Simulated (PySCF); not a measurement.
# Single-point calculation, with input and output: AlCl

System: AlCl (aluminium monochloride), SMILES [Al][Cl].
Method: CCSD(T)/ccECP-aug-cc-pVDZ, RHF, core potentials ccecp (PySCF 2.14.0).

The geometry was optimised with HF/3-21G.

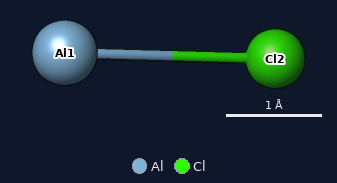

The structure (ball-and-stick view, seen at a tilt; atoms are numbered from 1 in the order of the input). Sticks mark near contacts. Bond lengths as drawn: Al–Cl 2.28 Å.

### Input (calc.py)
```python
from pyscf import gto, cc

molecule = gto.M(
    atom='''
Al      -0.052325       0.013189      -0.044352
Cl      -0.084172      -0.003375       2.232874
''',
    ecp={'Al': 'ccecp', 'Cl': 'ccecp'},
    verbose=3,
    max_memory=1860,
    charge=0,
    basis='ccecp-aug-cc-pvdz',
)

hf = molecule.RHF()
hf.kernel()

mycc = cc.CCSD(hf)
mycc.kernel()
e_t = mycc.ccsd_t()
e_final = mycc.e_tot + e_t
print('E = %.10f Eh' % e_final)
```

Run as:
```bash
OMP_NUM_THREADS=1 python calc.py
```

### Output
```
converged SCF energy = -16.7159221576954
E(CCSD) = -16.93965008043137  E_corr = -0.2237279227360214
CCSD(T) correction = -0.0066660085302925
E = -16.9463160890 Eh
```

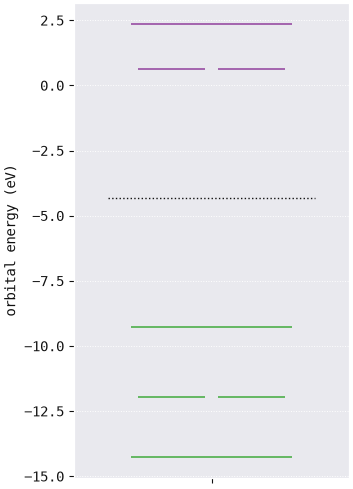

Orbital energies near the frontier (SCF reference); the dotted line parts filled from empty levels, and levels within 0.02 eV of each other stand side by side. Highest filled −9.28 eV, lowest empty 0.65 eV, 9.93 eV apart.

### Summary

| quantity | value |
| --- | --- |
| outcome | converged |
| total energy | −16.946316 hartree |
| SCF energy | −16.715922 hartree |
| correlation energy | −0.230394 hartree |
| (T) correction | −0.006666 hartree |
| basis functions | 44 |
| T1 diagnostic | 0.013 |
| HOMO of the SCF reference | −9.28 eV |
| LUMO of the SCF reference | 0.65 eV |
| hardware | 1 thread of Intel Xeon @ 2.50GHz (Skylake/Cascade Lake), 189 GiB of memory available, shared host |
| wall time | 4.8 s |
| peak memory | 0.15 GiB |
